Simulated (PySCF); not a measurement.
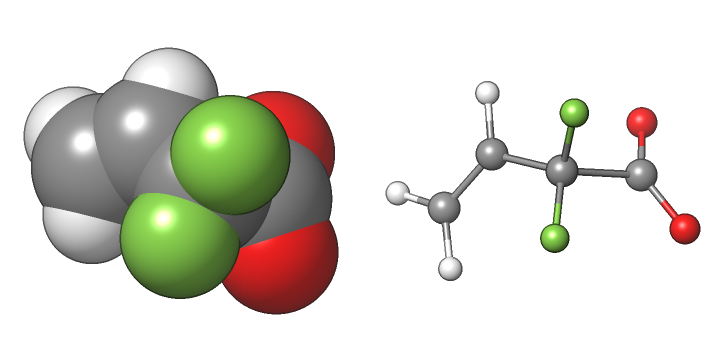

Both panels show the same species. Colours: carbon grey, fluorine green, oxygen red, hydrogen white.

State: charge −1, singlet. Geometry: an image of a reaction path computed with GFN2-xTB, not a minimum.

What does the picture show?

It has 11 atoms: 4 carbon, 3 hydrogen, 2 fluorine and 2 oxygen (C4H3F2O2(-)). SMILES: `C=CC(F)(F)C(=O)[O-]`. It has no ring. Among its groups: alkene, C–F bond. Coordination: 3 C trigonal planar; 1 C tetrahedral.

Run time: the PBE0/pcSseg-1 NMR shielding run behind this (11 atoms in its input) took 13 s (wall time) on one thread of Arm Neoverse V1, with a peak memory of 0.73 GiB. The host was shared, so the time is rough.
